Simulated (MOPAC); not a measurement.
# PM6-D3 run of CH5BN2 (SMILES NC1BN1)

Aim: the vertical ionisation energy of CH5BN2 at PM6-D3, from 2 runs. 

The calculation is run with MOPAC 23.2.5.

1 further run of the same task is left out (set aside as unsound or not needed).

## Step 1: The structure to begin with

The species is CH5BN2 (9 atoms), meant as a singlet with charge 0. SMILES: `NC1BN1`. Geometry: optimised at PM6-D3. This is one conformer, not always the lowest.

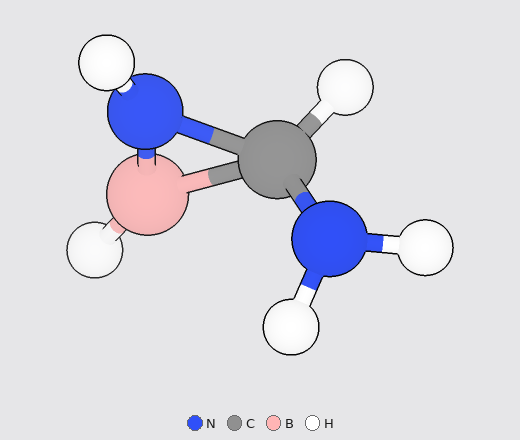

The structure, seen from a chosen angle (nitrogen blue, carbon grey, boron pink, hydrogen white).

## Step 2: Vibrational wavenumbers at PM6-D3

ch5bn2.mop reads:

```
PM6-D3 FORCE THERMO(298,398,100) AUX(PRECISION=6) T=10M THREADS=1


N      0.036072 +1     1.240078 +1    -0.635280 +1
C     -0.414677 +1    -0.085775 +1    -0.223326 +1
B      0.595435 +1    -1.240944 +1     0.282686 +1
N     -0.055505 +1    -0.460563 +1     1.184592 +1
H      1.034150 +1     1.276371 +1    -0.810955 +1
H     -0.445136 +1     1.561622 +1    -1.466978 +1
H     -1.462928 +1    -0.272470 +1    -0.502579 +1
H      1.343214 +1    -2.106724 +1     0.044923 +1
H     -0.217951 +1    -0.035305 +1     2.058223 +1
```

On the command line:

```bash
mopac ch5bn2.mop
```

ch5bn2.out, cut to the lines that bear on the results:

```text
MOPAC v23.2.5
PM6-D3 CALCULATION RESULTS
[...]
           Empirical Formula: C H5 N2 B  =     9 atoms
      MOLECULAR POINT GROUP   :   C1
[...]
 DIPOLE           X         Y         Z       TOTAL
 POINT-CHG.     0.490     0.343    -0.797     0.997
 HYBRID        -0.397    -0.159     0.251     0.496
 SUM            0.093     0.184    -0.546     0.583
          GRADIENT NORM =   0.06522
[...]
          ZERO POINT ENERGY      41.270 KCAL/MOL
[...]
 FREQUENCY           117.61         N 1 -- H 6         +42.6% (434.9%)      2.2%
[...]
 FREQUENCY           315.44         N 1 -- C 2         +22.2% (142.9%)      0.0%
[...]
 FREQUENCY          2812.07         N 1 -- H 5         +56.7% ( 76.8%)     98.0%
[...]
 FREQUENCY          2833.72         N 4 -- H 9         +96.2% ( 99.5%)    100.0%
[...]
 FREQUENCY          2842.71         N 1 -- H 6         +58.1% ( 75.1%)     98.3%
[...]
 FREQUENCY          2985.50         B 3 -- H 8         +94.0% ( 99.6%)    100.0%
[...]
   TEMP. (K)   PARTITION FUNCTION   H.O.F.    ENTHALPY  HEAT CAPACITY ENTROPY
                                   KCAL/MOL   CAL/MOLE    CAL/K/MOL  CAL/K/MOL
 298.00  VIB.     0.4086D+01                  1277.9287    10.3919     7.0854
         ROT.     0.3114D+05                   888.2803     2.9808    23.5410
         INT.     0.1272D+06                  2166.2090    13.3727    30.6264
         TRA.     0.4038D+27                  1480.4672     4.9680    37.9807
         TOT.                       26.776    3646.6762    18.3407    68.6071
 298.00  VIB.     0.4086D+01                  1277.9287    10.3919     7.0854
         ROT.     0.3114D+05                   888.2803     2.9808    23.5410
[...]
           FORCE CONSTANT IN CARTESIAN COORDINATES (Millidynes/A)
    ATOM   CHEMICAL       X               Y               Z
   NUMBER   SYMBOL  FORCE CONSTANT  FORCE CONSTANT  FORCE CONSTANT
      1       N        7.830638        6.702995        3.033452
      2       C        8.070919        7.725204        4.065365
      3       B        3.189374        7.627401        6.902013
      4       N        2.333137        3.864003       12.859466
      5       H        1.582872        3.709196        0.532877
      6       H        1.517618        2.582283        1.676800
      7       H        1.338932        3.398405        0.706745
      8       H        1.044260        2.873313        1.450155
      9       H        0.320081        0.476297        4.393685
[...]
 * JOB ENDED NORMALLY *
[...]
```

Wall time 0.14 s (1 thread of Arm Neoverse N1, shared host).

## Step 3: The doublet cation: the energy at PM6-D3

input.mop reads:

```
PM6-D3 CHARGE=1 UHF DOUBLET DISP 1SCF AUX(PRECISION=6) T=10M THREADS=1
CH5BN2

N 0.036072 1 1.240078 1 -0.635280 1
C -0.414677 1 -0.085775 1 -0.223326 1
B 0.595435 1 -1.240944 1 0.282686 1
N -0.055505 1 -0.460563 1 1.184592 1
H 1.034150 1 1.276371 1 -0.810955 1
H -0.445136 1 1.561622 1 -1.466978 1
H -1.462928 1 -0.272470 1 -0.502579 1
H 1.343214 1 -2.106724 1 0.044923 1
H -0.217951 1 -0.035305 1 2.058223 1
```

On the command line:

```bash
mopac input.mop
```

input.out, cut to the lines that bear on the results:

```text
MOPAC v23.2.5
PM6-D3 CALCULATION RESULTS
[...]
           Empirical Formula: C H5 N2 B  =     9 atoms
      MOLECULAR POINT GROUP   :   C1
[...]
     SCF FIELD WAS ACHIEVED
[...]
                              SUM =        219.72789 KCAL/MOL = FINAL HEAT OF FORMATION
          TOTAL ENERGY            =       -595.67707 EV
          ELECTRONIC ENERGY       =      -1921.04833 EV
          CORE-CORE REPULSION     =       1325.37126 EV
          COSMO AREA              =         98.35 SQUARE ANGSTROMS
          COSMO VOLUME            =         81.33 CUBIC ANGSTROMS
          IONIZATION POTENTIAL    =         16.136966 EV
          ALPHA SOMO LUMO (EV)    =        -16.167 -4.368
          BETA  SOMO LUMO (EV)    =        -16.137 -7.886
          NO. OF ALPHA ELECTRONS  =         11
          NO. OF BETA  ELECTRONS  =         10
          MOLECULAR WEIGHT        =         55.8739         POINT GROUP:  C1
[...]
              NET ATOMIC CHARGES AND DIPOLE CONTRIBUTIONS
  ATOM NO.   TYPE          CHARGE      No. of ELECS.   s-Pop       p-Pop
    1          N          -0.014489        5.0145     1.49733     3.51716
    2          C          -0.242859        4.2429     1.15600     3.08686
    3          B           0.378538        2.6215     1.05024     1.57123
    4          N          -0.345032        5.3450     1.47591     3.86912
    5          H           0.255454        0.7445     0.74455
    6          H           0.259046        0.7410     0.74095
    7          H           0.217047        0.7830     0.78295
    8          H           0.165008        0.8350     0.83499
    9          H           0.327287        0.6727     0.67271
 DIPOLE           X         Y         Z       TOTAL
 POINT-CHG.     1.444     0.287    -1.852     2.366
 HYBRID        -0.643     1.275     0.112     1.433
 SUM            0.801     1.562    -1.741     2.472
[...]
                    (S**2)  =    0.762066
[...]
 * JOB ENDED NORMALLY *
[...]
```

It took 0.04 s on 1 thread of Arm Neoverse N1, shared host.

## Step 4: Outcome

Level: PM6-D3.

```
                                          quantity           value
                  run 2, PM6-D3: heat of formation   26.8 kcal/mol
         run 2, PM6-D3: lowest harmonic wavenumber        118 cm⁻¹
        run 2, PM6-D3: highest harmonic wavenumber       2986 cm⁻¹
                  run 2, PM6-D3: zero-point energy    172.7 kJ/mol
                      doublet cation: total energy    -21.89073 Eh
        doublet cation: HOMO energy (over α and β)       -16.14 eV
        doublet cation: LUMO energy (over α and β)        -7.89 eV
                 doublet cation: dispersion energy    -4.48 kJ/mol
                 doublet cation: heat of formation  219.7 kcal/mol
                              doublet cation: ⟨S²⟩           0.762
vertical ionisation energy (to the doublet cation)        8.367 eV
```

The vertical ionisation energy comes to 8.37 eV (807 kJ/mol). All 21 modes (run 2, PM6-D3) are real, so the shape is a minimum at this level.
